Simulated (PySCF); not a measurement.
## C3Cl3F3 (charge +1): EPR calculation

C3Cl3F3, charge +1, multiplicity 2, SMILES F[C]([C+](F)F)C(Cl)(Cl)Cl, computed with UKS B3LYP, pcH-1 on C Cl F, non-relativistic, mean-field spin-orbit, GIAO (PySCF 2.14.0).

It belongs to a series of runs on one base structure; here: electron removed.

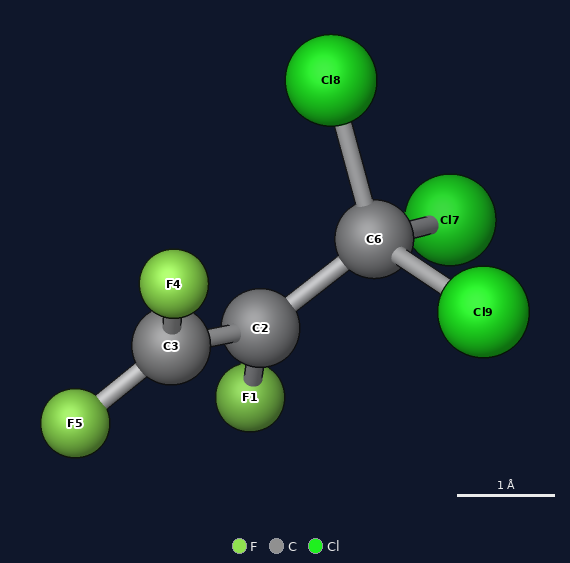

The input geometry (ball-and-stick view, seen at a tilt; atoms are numbered from 1 in the order of the input).

### Results in brief

| quantity | value |
| --- | --- |
| outcome | converged |
| total energy | −1794.022394 hartree |
| ⟨S²⟩ | 0.752 |
| isotropic g | 2.0206 |
| hardware | 1 CPU thread, shared host |
| wall time | 79 s |
| peak memory | 0.98 GiB |

### Remarks

Checks after the run noted: orbitally degenerate or nearly so: second-order g, spin-orbit hyperfine and D do not apply.

### The input
```
{"job": {"kind": "epr", "basis": "pcH-1"}, "charge": 1, "multiplicity": 2}
F     -0.054179    -1.789842    -0.531317
C     -0.183979    -0.526765    -0.187121
C     -1.447918    -0.022349    -0.051290
F     -1.684172     1.200461     0.304342
F     -2.517630    -0.701371    -0.281213
C      1.087650     0.231181     0.083589
Cl     2.520654    -0.656647    -0.508747
Cl     1.128015     1.829130    -0.732793
Cl     1.165120     0.442198     1.879372
```

The first line tells a small driver script what to run in PySCF; the rest is the geometry in Å.

Command:
```bash
OMP_NUM_THREADS=1 python <driver script> task.json out
```

### What the program printed
```
UKS, coarse grid
  cycle   1  E = -1793.70797290  |g| = 8.48e-01
  cycle   2  E = -1792.15736445  |g| = 2.10e+00
  cycle   3  E = -1794.00093132  |g| = 2.19e-01
  cycle   4  E = -1794.01575101  |g| = 1.28e-01
  cycle   5  E = -1794.02207482  |g| = 2.77e-02
  cycle   6  E = -1794.02234069  |g| = 1.50e-02
  cycle   7  E = -1794.02244409  |g| = 3.75e-03
  cycle   8  E = -1794.02245203  |g| = 2.18e-03
  cycle   9  E = -1794.02245451  |g| = 6.54e-04
UKS, final grid
  cycle   1  E = -1794.02239305  |g| = 1.04e-03
  cycle   2  E = -1794.02239204  |g| = 1.94e-03
  cycle   3  E = -1794.02239369  |g| = 1.68e-04
  cycle   4  E = -1794.02239373  |g| = 1.00e-04
  cycle   5  E = -1794.02239378  |g| = 5.43e-05
  cycle   6  E = -1794.02239380  |g| = 2.48e-05
  cycle   7  E = -1794.02239381  |g| = 2.03e-05
E = -1794.02239381 Eh   <S^2> = 0.7520 (exact 0.7500)
g shifts (ppm)      1          2          3
  rmc          -291       -291       -291
  gc             63         45         11
  oz_so        2081       3831      49611
  total        1854       3585      49332
hyperfine (MHz)  atom isotope    a_iso     a_fc   dipolar eigenvalues
    0   19F      92.66      92.66   -217.54   -203.33    420.88
    1   13C      18.25      18.25    -37.19    -34.68     71.87
    2   13C       7.93       7.93    -32.82    -29.15     61.97
    3   19F      63.28      63.28   -145.77   -134.12    279.89
    4   19F      74.58      74.58   -165.57   -155.16    320.73
    5   13C     -14.46     -14.46     -0.80     -0.50      1.29
    6  35Cl      -0.63      -0.63     -0.30     -0.05      0.35
    7  35Cl       0.60       0.60    -15.20    -14.12     29.32
    8  35Cl       2.51       2.51    -33.55    -31.82     65.37
```

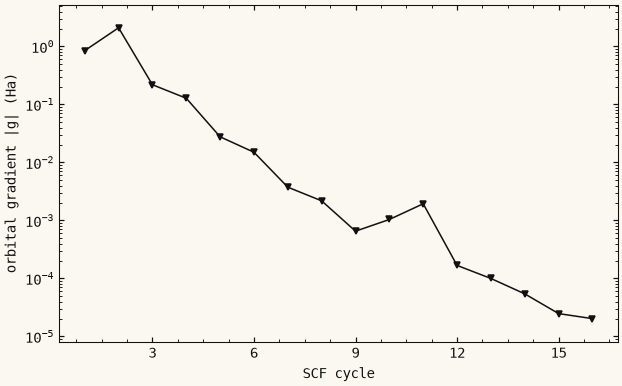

Convergence of the self-consistent field: orbital gradient |g| against the SCF cycle. All cycles printed in the log are drawn one after another.

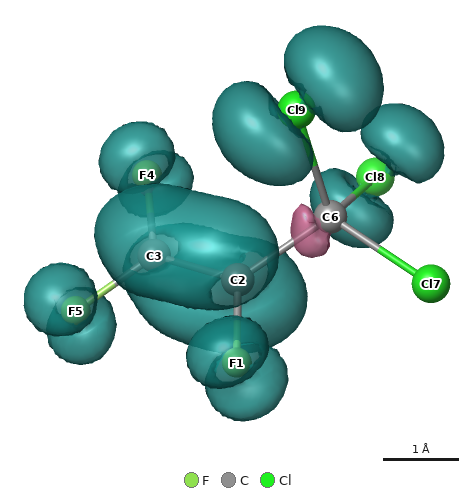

Isosurfaces of the spin density at +0.015 (teal) and −0.015 e/Å³ (pink), seen at a tilt. The unpaired spin (1 electron) lies mostly on C2 (about 0.3), C3 (about 0.2), Cl9 (about 0.2), F1 (about 0.1) and F5 (about 0.1), in electrons by Hirshfeld's partition.

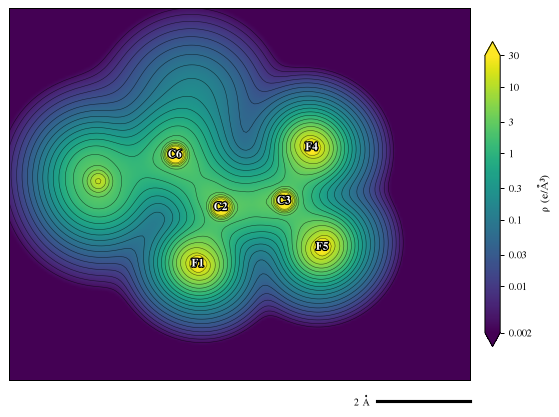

Total electron density on the plane of atoms C2, C3 and F5. Atoms in the plane: F and C. C–F (1.29 Å): ρ at the midpoint is about 2.7 e/Å³. C–C (1.37 Å): ρ is about 2.3 e/Å³ halfway. C–C (1.50 Å): ρ at the midpoint is about 1.8 e/Å³.

Hardware used: one thread of Arm Neoverse V2. The machine was shared with other jobs.
